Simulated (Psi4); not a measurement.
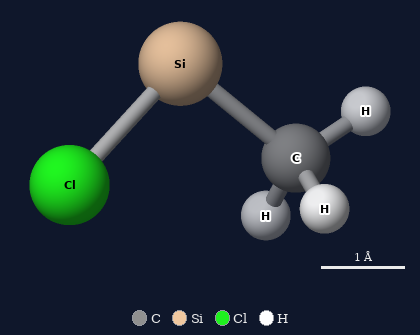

The input geometry (ball-and-stick view, seen at a tilt). Bond lengths as drawn: Cl–Si 2.09 Å, C–H 1.09 to 1.10 Å and C–Si 1.89 Å.

Polarizability calculation, with input and output: CH₃ClSi

CH₃ClSi, SMILES C[Si]Cl, computed with SOGGA11/6-311G**, RKS (Psi4 1.11).

The geometry comes from this level: PBE0-D4/def2-TZVP.

Input file (job.py):
```python
import psi4

psi4.set_memory('1600 MB')
psi4.set_num_threads(1)
psi4.core.set_output_file('psi4.out', False)

with open('ch3clsi.xyz') as f:
    atoms = ''.join(f.readlines()[2:])
mol = psi4.geometry('0 1\n' + atoms + '')

options = {'reference': 'rks', 'scf_type': 'pk', 'level_shift': 0.3, 'maxiter': 100}
psi4.set_options(options)

e = psi4.properties("sogga11/6-311G**", properties=['dipole_polarizabilities'], molecule=mol)
print('E =', round(e, 9))
```

File ch3clsi.xyz:
```
6
CH3ClSi
C     -0.420900     0.376200    -0.177100
Si     0.228200    -0.642100     1.273100
Cl     1.857700    -1.533900     0.308500
H      0.353800     1.065800    -0.531400
H     -1.308700     0.949900     0.100100
H     -0.668100    -0.280000    -1.019400
```

Hardware: 1 thread of Intel Xeon @ 2.90GHz (Ice Lake), 12 GiB of memory available, shared host.

Command:
```bash
python job.py
```

The program's output:
```
=> Loading Basis Set <=

    Name: 6-311G**
    Role: ORBITAL
    Keyword: BASIS

         ---------------------------------------------------------
                                   SCF
                              RKS Reference
                        1 Threads,   1525 MiB Core
         ---------------------------------------------------------

  ==> Geometry <==

    Molecular point group: c1
    Full point group: C1

    Geometry (in Angstrom), charge = 0, multiplicity = 1:

       Center              X                  Y                   Z               Mass
    ------------   -----------------  -----------------  -----------------  -----------------
         C           -1.250194480301     1.214210140328    -0.726266011994    12.000000000000
         SI          -0.601094480301     0.195910140328     0.723933988006    27.976926534650
         CL           1.028405519699    -0.695889859672    -0.240666011994    34.968852682000
         H           -0.475494480301     1.903810140328    -1.080566011994     1.007825032230
         H           -2.137994480301     1.787910140328    -0.449066011994     1.007825032230
         H           -1.497394480301     0.558010140328    -1.568566011994     1.007825032230

  Running in c1 symmetry.

  Rotational constants: A =      0.55321  B =      0.14814  C =      0.11943 [cm^-1]
  Rotational constants: A =  16584.70226  B =   4441.20155  C =   3580.48755 [MHz]
  Nuclear repulsion =  128.153233316674090

  Charge       = 0
  Multiplicity = 1
  Electrons    = 40
  Nalpha       = 20
  Nbeta        = 20

  ==> Algorithm <==

  SCF Algorithm Type is PK.
  DIIS enabled.
  MOM disabled.
  Fractional occupation disabled.
  Guess Type is SAD.
  Energy threshold   = 1.00e-06
  Density threshold  = 1.00e-06
  Integral threshold = 1.00e-12

  ==> Primary Basis <==

  Basis Set: 6-311G**
    Blend: 6-311G**
    Number of shells: 44
    Number of basis functions: 88
    Number of Cartesian functions: 91
    Spherical Harmonics?: true
    Max angular momentum: 2

  ==> DFT Potential <==

   => LibXC <=

    Version 7.1.2

   => Composite Functional: SOGGA11 <=

   SOGGA11 Exchange-Correlation Functional

    Deriv               =              1
    GGA                 =           TRUE
    Meta                =          FALSE

    Exchange Hybrid     =          FALSE
    MP2 Hybrid          =          FALSE

   => Exchange Functionals <=

    1.0000   XC_GGA_X_SOGGA11

   => Correlation Functionals <=

    1.0000   XC_GGA_C_SOGGA11

   => LibXC Density Thresholds  <==

    XC_GGA_C_SOGGA11:  1.00E-14
    XC_GGA_X_SOGGA11:  1.00E-15

   => Molecular Quadrature <=

    Radial Scheme          =       TREUTLER
    Pruning Scheme         =           NONE
    Nuclear Scheme         =       TREUTLER

    Blocking Scheme        =         OCTREE
    BS radius alpha        =              1
    Pruning alpha          =              1
    Radial Points          =             75
    Spherical Points       =            302
    Total Points           =         129727
    Total Blocks           =           1030
    Max Points             =            255
    Max Functions          =             85
    Weights Tolerance      =       1.00E-15

  ==> Integral Setup <==

  Using in-core PK algorithm.
   Calculation information:
      Number of atoms:                   6
      Number of AO shells:              44
      Number of primitives:             82
      Number of atomic orbitals:        91
      Number of basis functions:        88

      Integral cutoff                 1.00e-12
      Number of threads:                 1

  Performing in-core PK
  Using 15338972 doubles for integral storage.
  We computed 405000 shell quartets total.
  Whereas there are 490545 unique shell quartets.

  ==> DiskJK: Disk-Based J/K Matrices <==

    J tasked:                  Yes
    K tasked:                   No
    wK tasked:                  No
    Memory [MiB]:              894
    Schwarz Cutoff:          1E-12

  Cached 100.0% of DFT collocation blocks in 0.244 [GiB].

  Minimum eigenvalue in the overlap matrix is 1.0457102677E-02.
  Reciprocal condition number of the overlap matrix is 1.7201915136E-03.
    Using symmetric orthogonalization.

  ==> Pre-Iterations <==

  SCF Guess: Superposition of Atomic Densities via on-the-fly atomic UHF (no occupation information).

   -------------------------
    Irrep   Nso     Nmo
   -------------------------
     A         88      88
   -------------------------
    Total      88      88
   -------------------------

  ==> Iterations <==

                        Total Energy        Delta E     RMS |[F,P]|

   @RKS iter SAD:  -789.19592202570061   -7.89196e+02   0.00000e+00
   @RKS iter   1:  -789.21379421879999   -1.78722e-02   1.10124e-02 DIIS/ADIIS/SHIFT
   @RKS iter   2:  -789.35882973526316   -1.45036e-01   8.12754e-03 DIIS/ADIIS
   @RKS iter   3:  -789.62276371165001   -2.63934e-01   9.61461e-04 DIIS/ADIIS
   @RKS iter   4:  -789.62473391581136   -1.97020e-03   4.74160e-04 DIIS/ADIIS
   @RKS iter   5:  -789.62554927326107   -8.15357e-04   1.85242e-04 DIIS/ADIIS
   @RKS iter   6:  -789.62564426915264   -9.49959e-05   1.27018e-04 DIIS/ADIIS
   @RKS iter   7:  -789.62570946457674   -6.51954e-05   3.81865e-05 DIIS
   @RKS iter   8:  -789.62571653979694   -7.07522e-06   6.83715e-06 DIIS
   @RKS iter   9:  -789.62571673403647   -1.94240e-07   2.12829e-06 DIIS
   @RKS iter  10:  -789.62571675463801   -2.06015e-08   4.13704e-07 DIIS
  Energy and wave function converged.

  ==> Post-Iterations <==

   Electrons on quadrature grid:
      Ntotal   =   39.9999884685 ; deviation = -1.153e-05

    Orbital Energies [Eh]
    ---------------------

    Doubly Occupied:

       1A   -100.730515     2A    -65.463662     3A     -9.886149
       4A     -9.179683     5A     -7.021112     6A     -7.017303
       7A     -7.014279     8A     -5.082704     9A     -3.512914
      10A     -3.508459    11A     -3.501423    12A     -0.756751
      13A     -0.642551    14A     -0.443287    15A     -0.380762
      16A     -0.378081    17A     -0.331027    18A     -0.307032
      19A     -0.293428    20A     -0.211754

    Virtual:

      21A     -0.128270    22A     -0.028209    23A      0.022807
      24A      0.072658    25A      0.093365    26A      0.095426
      27A      0.160474    28A      0.164071    29A      0.167466
      30A      0.186690    31A      0.234505    32A      0.235769
      33A      0.238682    34A      0.260580    35A      0.320090
      36A      0.395111    37A      0.487394    38A      0.529078
      39A      0.538880    40A      0.546645    41A      0.591749
      42A      0.602665    43A      0.608104    44A      0.691163
      45A      0.753288    46A      0.789400    47A      0.801401
      48A      0.822611    49A      0.851454    50A      0.867321
      51A      0.991906    52A      0.995168    53A      1.094739
      54A      1.145400    55A      1.165029    56A      1.259075
      57A      1.371214    58A      1.434887    59A      1.476251
      60A      1.555402    61A      1.639627    62A      1.656573
      63A      1.904900    64A      1.991145    65A      2.017517
      66A      2.085024    67A      2.098613    68A      2.138528
      69A      2.276543    70A      2.356329    71A      2.395976
      72A      2.400504    73A      2.422160    74A      2.650630
      75A      2.991970    76A      3.612606    77A      3.648153
      78A      5.197169    79A      9.344418    80A     11.007337
      81A     11.068812    82A     11.140515    83A     23.470979
      84A     25.185025    85A     25.244318    86A     25.554386
      87A    139.912287    88A    214.576127

    Final Occupation by Irrep:
              A
    DOCC [    20 ]
    NA   [    20 ]
    NB   [    20 ]

  @RKS Final Energy:  -789.62571675463801

   => Energetics <=

    Nuclear Repulsion Energy =            128.1532333166740898
    One-Electron Energy =               -1345.0688059678627724
    Two-Electron Energy =                 482.9714584818116805
    DFT Exchange-Correlation Energy =     -55.6816025852608050
    Empirical Dispersion Energy =           0.0000000000000000
    VV10 Nonlocal Energy =                  0.0000000000000000
    Total Energy =                       -789.6257167546380060

Computation Completed

Properties will be evaluated at   0.000000,   0.000000,   0.000000 [a0]

Properties computed using the SOGGA11 density matrix

 Multipole Moments:

 ------------------------------------------------------------------------------------
     Multipole            Electronic (a.u.)      Nuclear  (a.u.)        Total (a.u.)
 ------------------------------------------------------------------------------------

 L = 1.  Multiply by 2.5417464519 to convert [e a0] to [Debye]
 Dipole X            :          4.1452126           -4.8083688           -0.6631563
 Dipole Y            :         -4.0563948            4.6253043            0.5689094
 Dipole Z            :          2.4912951           -2.6683698           -0.1770747
 Magnitude           :                                                    0.8915097

 ------------------------------------------------------------------------------------

         ---------------------------------------------------------
                       CPSCF Linear Response Solver
         ---------------------------------------------------------

   ==> Requested Responses <==

    Dipole polarizabilities

   ==> Coupled-Perturbed RKS Solver <==

    Maxiter             =         100
    Convergence         =   1.000E-06
    Number of equations =           3
   -----------------------------------------------------
     Iter   Residual RMS      Max RMS  Remain  Time [s]
   -----------------------------------------------------
    Guess      3.171e+00    3.300e+00       3         1
        1      1.115e+00    1.211e+00       3         2
        2      4.051e-01    4.219e-01       3         3
        3      1.576e-01    1.759e-01       3         4
        4      5.169e-02    5.749e-02       3         5
        5      1.629e-02    2.163e-02       3         6
        6      5.909e-03    6.776e-03       3         7
        7      2.056e-03    2.360e-03       3         9
        8      6.706e-04    8.932e-04       3        10
        9      1.664e-04    1.785e-04       3        11
       10      5.937e-05    6.148e-05       3        11
       11      1.812e-05    1.844e-05       3        12
       12      4.233e-06    4.735e-06       3        14
       13      1.003e-06    1.069e-06       2        15
       14      4.530e-07    2.501e-07       0        16
   -----------------------------------------------------

    Solver has converged.

   ==> Response Properties <==

    => Dipole polarizabilities <=

              X          Y          Z
    ----- ---------- ---------- ----------
      X     53.56551  -11.39890   -3.86058
      Y    -11.39890   45.93728   -1.38364
      Z     -3.86058   -1.38364   48.71250

	total time  =         22 seconds =       0.37 minutes
```

Standard output:
```
E = -789.625716755
```

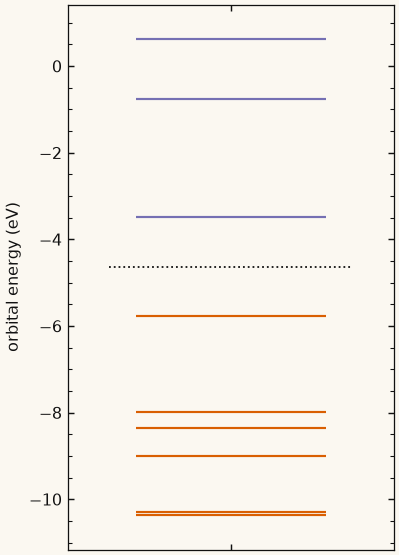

Orbital energies near the frontier; the dotted line parts filled from empty levels, and levels within 0.02 eV of each other stand side by side. Highest filled −5.76 eV, lowest empty −3.49 eV, 2.27 eV apart.

Results in brief:

| quantity | value |
| --- | --- |
| outcome | converged |
| total energy | −789.625717 hartree |
| basis functions | 88 |
| HOMO | −5.76 eV |
| LUMO | −3.49 eV |
| dipole moment | 2.27 D |
| wall time | 24 s |
| peak memory | 0.57 GiB |

Notes:

Settings noted for this run: level_shift set to 0.3.
